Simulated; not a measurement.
Ga2SbP: single-point calculation

Ga2SbP (4 atoms in the cell), computed with DFT PBEsol, scalar-relativistic, plane waves, PAW, no spin polarisation.

Figures and captions count atoms from 1; the log counts them from 0 in places.

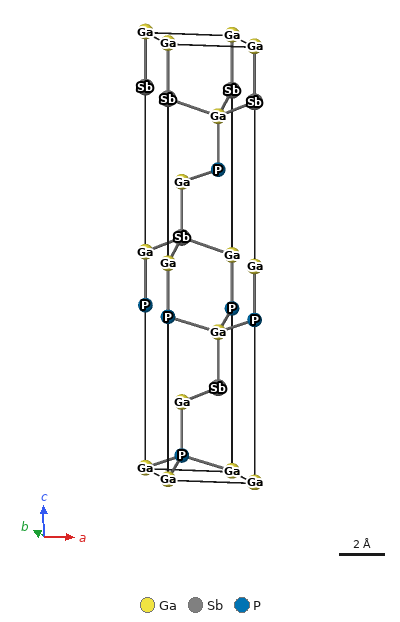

The structure (ball-and-stick view of the cell 3 times as large as that of the calculation, set on its symmetry axes, seen slightly off an axis).

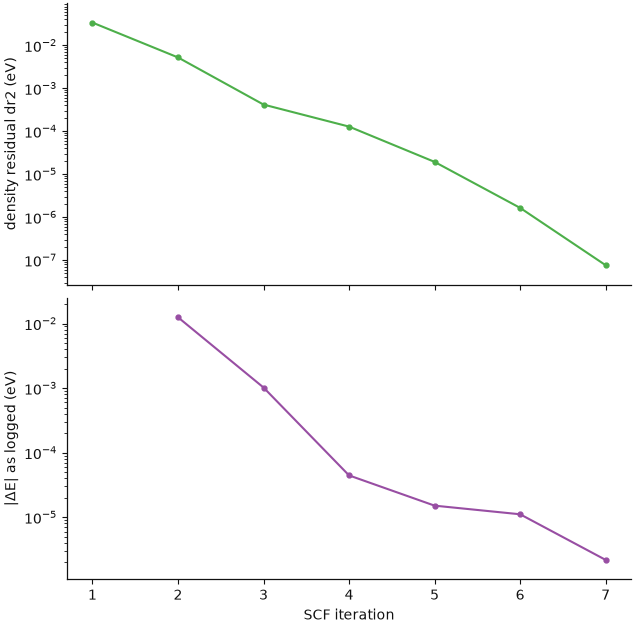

Convergence of the self-consistent field: density residual dr2 and size of the energy change against the SCF iteration. The residual falls at every step.

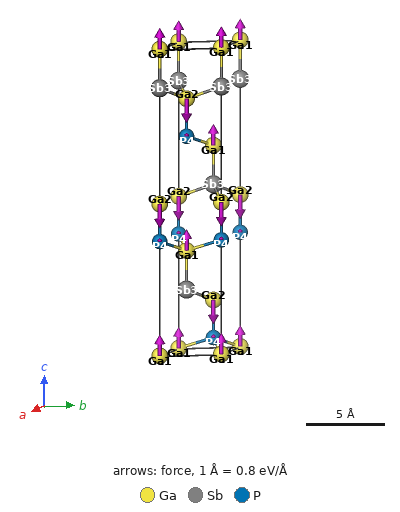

Forces on the atoms as pink arrows (ball-and-stick view of the cell 3 times as large as that of the calculation, set on its symmetry axes, seen slightly off an axis; atoms are numbered from 1 in the order of the input); the smallest are left out. The largest act on Ga2 (1.27 eV/Å); Ga1 (1.11 eV/Å). The geometry is not a stationary point of this energy.

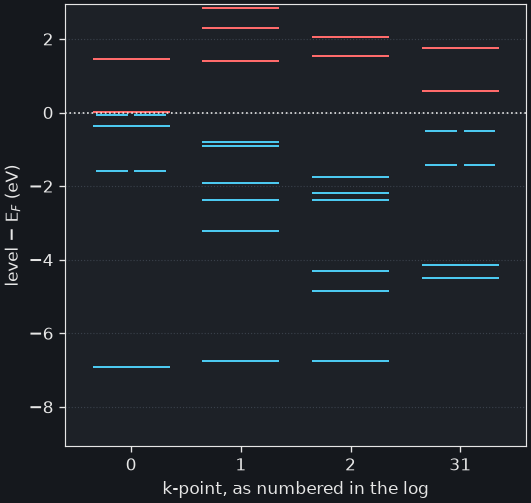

Kohn–Sham levels near the Fermi level (dotted) at the few k-points that the log prints; levels within 0.02 eV of each other stand side by side. Among these points the highest filled and lowest empty levels are 0.08 eV apart, which is the gap on the mesh.

The input that produced these results follows, with the program's output.

Input
```yaml
crystal:
  lattice:
    - [2.0320067806, 1.1731796618, 6.6357249533]
    - [-2.0320067806, 1.1731796618, 6.6357249533]
    - [0.0, -2.3463593235, 6.6357249533]
  atoms:
    - { symbol: Ga, position: [0.0024443, 0.0024443, 0.0024443] }
    - { symbol: Ga, position: [0.49750896, 0.49750896, 0.49750896] }
    - { symbol: Sb, position: [0.87506653, 0.87506653, 0.87506653] }
    - { symbol: P, position: [0.37498022, 0.37498022, 0.37498022] }
basis:
  ecutwfc: 420
kpoints:
  mp_grid: { grid: [6, 6, 6] }
hamiltonian:
  xc: pbesol
scf:
  occupations: { method: gaussian, width: 0.1 }
output:
  forces: true
  stress: true
  eigenvalues: true
```

Command:
```bash
dft run input.yaml --threads 2 --pin off --max-ram 7168MiB --backend cpu --events-out ev --progress --plain --runs-dir out
```

The program's output
```
basis.fft_grid_basis auto: the FFT boxes are laid along the combinations [[1, 0, -1], [0, 1, -1], [0, 0, 1]] of the cell's own vectors, 4.064, 4.064 and 7.038 Å long. The dense box has 30×30×48 points. Along the cell's own vectors, as sized, it would have 48×48×48, 2.56 times as many. Of the 6 symmetry operations that the crystal satisfies within crystal.symmetry.tolerance (time reversal apart; of a slab, those that keep its plane) the dense box along the cell's own vectors carries 6, and the one as laid loses 4 of those. basis.fft_grid_basis: typed keeps the cell's own vectors: state it where this run's energies or levels are differenced outside the engine with another run's, or held beside a run that keeps those vectors.
Engine: dft, aarch64-unknown-linux-gnu
Pseudopotentials: kind: paw
Pseudopotential: Ga, paw, valence charge 13, recommended cutoff 420 eV (normal), Ga.paw
Pseudopotential: Sb, paw, valence charge 15, recommended cutoff 420 eV (normal), Sb.paw
Pseudopotential: P, paw, valence charge 5, recommended cutoff 420 eV (normal), P.paw
Functional definition: PBEsol
  exchange = pbesol_x
  correlation = pbesol_c
Crystal: 4 atoms, lattice volume = 94.914 Å³
Basis set: ecut = 420 eV, 1853 PW (Γ), FFT grids on a1−a3, a2−a3, a3, exchange–correlation on 60×60×96 points (8 copies of the dense FFT grid, shifted against one another)
Bands: 28, of which v1, the nominal top of the filled ones, is band 23 counted from 1 (22 counted from 0)
Symmetry: 6 space group operations
Space group: R3m (ITA 160), of the structure as read, at distance tolerance 4.6e-5 Å
k-points: 32 of 216 (time reversal used)
Non-local potential: Ga, projectors of the file, l = 0: 2, l = 1: 2, l = 2: 3, l = 3: 1
Non-local potential: Sb, projectors of the file, l = 0: 2, l = 1: 2, l = 2: 2, l = 3: 2
Non-local potential: P, projectors of the file, l = 0: 2, l = 1: 2, l = 2: 2
PAW form: soft (Blöchl's): semilocal exchange-correlation on the pseudo side does not see the compensation charge
PAW frozen core: Ga, regenerated for the run's functional, and the local potential with it (the file was generated under x = pbe(κ = 0.804, μ = 0.2195149727645171), c = pbe(β = 0.06672455060314922))
PAW frozen core: Sb, regenerated for the run's functional, and the local potential with it (the file was generated under x = pbe(κ = 0.804, μ = 0.2195149727645171), c = pbe(β = 0.06672455060314922))
PAW frozen core: P, regenerated for the run's functional, and the local potential with it (the file was generated under x = pbe(κ = 0.804, μ = 0.2195149727645171), c = pbe(β = 0.06672455060314922))
PAW one-centre angular grid: Ga, 590 points (default); XC on 64 Gauss nodes
PAW one-centre angular grid: Sb, 590 points (default); XC on 64 Gauss nodes
PAW one-centre angular grid: P, 110 points (default); XC on 64 Gauss nodes
Initial density: superposition of atomic densities (neutral atoms: chi_scale 0, normalization atom), corrected by the library's trained network
Initial wavefunctions: pseudopotential atomic-orbital guess
Functional: x = pbesol(κ = 0.804, μ = 0.12345679012345678), c = pbesol(β = 0.046)
SCF iter   1: F=—  HF=-14635.117862 eV  |F-HF|=—  |Δ(HF+E_count)|=         —  Δρ=3.98e-3  dr2=3.38e-2  ethr=1.77e-3  ⟨swp⟩=6.6  Hψ=4123  notcnv=0
preconditioner: auto → Resta (q_TF=auto, 2.418 Å⁻¹)  ε∞=3.7  [insulator: Δε(μ)=0.158 eV  Ē_g=13.876 eV  σ=0.100 eV  W_gap=0.73  n_scr=28 (ndim 8)  ℏωp=22.9 eV  f_vac=0.042  D(μ)=0.08/eV (n_scr^D=0)  ε∞_Penn≈3.7]
SCF iter   2: F=—  HF=-14635.105400 eV  |F-HF|=—  |Δ(HF+E_count)|=   1.25e-2  Δρ=1.86e-3  dr2=5.22e-3  ethr=7.35e-5  ⟨swp⟩=2.1  Hψ=1306  notcnv=0
SCF iter   3: F=—  HF=-14635.104382 eV  |F-HF|=—  |Δ(HF+E_count)|=   1.02e-3  Δρ=5.54e-4  dr2=4.17e-4  ethr=1.14e-5  ⟨swp⟩=2.0  Hψ=1601  notcnv=0  defer=1
SCF iter   4: F=—  HF=-14635.104427 eV  |F-HF|=—  |Δ(HF+E_count)|=   4.44e-5  Δρ=2.99e-4  dr2=1.28e-4  ethr=9.07e-7  ⟨swp⟩=2.0  Hψ=1440  notcnv=0  defer=1
SCF iter   5: F=—  HF=-14635.104442 eV  |F-HF|=—  |Δ(HF+E_count)|=   1.51e-5  Δρ=1.32e-4  dr2=1.93e-5  ethr=2.79e-7  ⟨swp⟩=2.0  Hψ=1451  notcnv=0  defer=1
SCF iter   6: F=—  HF=-14635.104453 eV  |F-HF|=—  |Δ(HF+E_count)|=   1.11e-5  Δρ=3.92e-5  dr2=1.64e-6  ethr=4.20e-8  ⟨swp⟩=2.0  Hψ=1446  notcnv=0  defer=2
SCF iter   7: F=-14635.104455 eV  HF=-14635.104455 eV  |F-HF|=6.80e-8  |Δ(HF+E_count)|=   2.18e-6  Δρ=9.22e-6  dr2=7.58e-8  ethr=2.17e-10  ⟨swp⟩=9.5  Hψ=5195  notcnv=0
SCF 1 converged in 7 iterations: F = -14635.104455 eV  dr2 = 7.58e-8
  greatest PAW one-centre occupation: 0.996 electrons in one spin orbital (limit 2), on the Sb atom at site 2 (counted from 0), in its partial waves of l = 2
SCF converged after 7 iterations
Free energy (F): -14635.104455 eV
Harris-Foulkes:  -14635.104455 eV  (|F-HF|=6.80e-8)
Internal energy: -14635.103802 eV  (E = F + TS)
E sigma→0 (E₀):  -14635.104128 eV
Entropy (-TS):   -0.000654 eV (-0.163 meV/atom)
Fermi energy:    7.953606 eV
--- Per-component energies (eV) ---
  E_band       = -310.611230
  E_kinetic    = 510.699362
  E_local      = -6252.789379  (includes V_loc(G=0)·N_el)
  E_nonlocal   = 1250.596932
  E_hartree    = 2890.493567
  E_xc         = -335.904022
  E_vxc        = -274.101004  (∫ρ·V_xc dr)
  E_paw        = -8953.675040  (= ΣΔE_a)
  E_vpaw       = -1325.993977  (= ΣTr[D̂ρ^β])
  E_aug_tail   = -0.000227  (compensation charges beyond the density's cutoff)
  E_ewald      = -3746.628904
  E_core_change = 2.103909  (= ΣΔE_core)
  E_smearing   = -0.000654  (= −TS)
  E_closure    = 0.000000  (closes the sum)
  Σ components = -14635.104455   (vs F -14635.104455, Δ=0.00e0)
--- Forces (eV/Å), atoms counted from 1 ---
  atom   1  Ga    -0.00000000     0.00000000     1.10967655
  atom   2  Ga     0.00000000    -0.00000000    -1.27414017
  atom   3  Sb     0.00000000    -0.00000000    -0.01690904
  atom   4  P      0.00000000     0.00000000     0.18136303
  max |Σ_I F_I| component: 9.63e-6 eV/Å
--- Stress (GPa, compression-positive) ---
        2.169447       0.000000       0.000000
        0.000000       2.169447      -0.000000
        0.000000      -0.000000       1.435403
  P = ⅓ Tr σ = 1.9248 GPa (19.248 kbar)
--- Band table (eV; the first three rows and the last of 32) ---
  k-point 0: bands = ["-20.8431", "-20.8353", "-20.8353", "-20.8016", "-20.8016", "-7.2755", "-7.2100", "-7.2100", "-7.1780", "-7.1753", "-7.1753", "-7.1545", "-7.1545", "-7.0903", "-7.0903", "-4.4762", "-2.5980", "1.0393", "6.3590", "6.3590", "7.5895", "7.8895", "7.8895", "7.9724", "9.4016", "10.9442", "10.9442", "10.9477"]
  k-point 1: bands = ["-20.8418", "-20.8358", "-20.8339", "-20.8020", "-20.8004", "-7.2746", "-7.2219", "-7.2053", "-7.1902", "-7.1684", "-7.1666", "-7.1523", "-7.1515", "-7.0944", "-7.0916", "-4.1784", "-2.3894", "1.1925", "4.7357", "5.5894", "6.0403", "7.0500", "7.1539", "9.3549", "10.2465", "10.7950", "11.6304", "11.8689"]
  k-point 2: bands = ["-20.8409", "-20.8353", "-20.8314", "-20.8028", "-20.7976", "-7.2751", "-7.2463", "-7.1978", "-7.1975", "-7.1685", "-7.1553", "-7.1459", "-7.1390", "-7.1023", "-7.0935", "-3.3521", "-1.9500", "1.1909", "3.1007", "3.6568", "5.5668", "5.7696", "6.2039", "9.4854", "10.0107", "11.2496", "12.5739", "13.2051"]
  k-point 31: bands = ["-20.8431", "-20.8353", "-20.8353", "-20.8016", "-20.8016", "-7.2691", "-7.2065", "-7.2065", "-7.1862", "-7.1728", "-7.1728", "-7.1599", "-7.1599", "-7.0909", "-7.0909", "-3.8059", "-3.7375", "3.4649", "3.8107", "6.5409", "6.5409", "7.4558", "7.4558", "8.5382", "9.6961", "11.6532", "11.6532", "12.0394"]
```

Summary

| quantity | value |
| --- | --- |
| outcome | converged |
| space group (tolerance 0.01 Å) | R3m (160) |
| electrons treated | 46 |
| free energy | −14635.1045 eV |
| Fermi energy | 7.954 eV |
| gap on the k-point mesh | 0.08 eV |
| pressure | 1.92 GPa |
| largest force (length of the vector) | 1.274 eV/Å |
| hardware | 2 threads of Arm Neoverse V2, 24 GiB of memory available, shared host |
| wall time | 3.5 s (CPU time 6.9 s) |
| peak memory | 0.37 GiB |
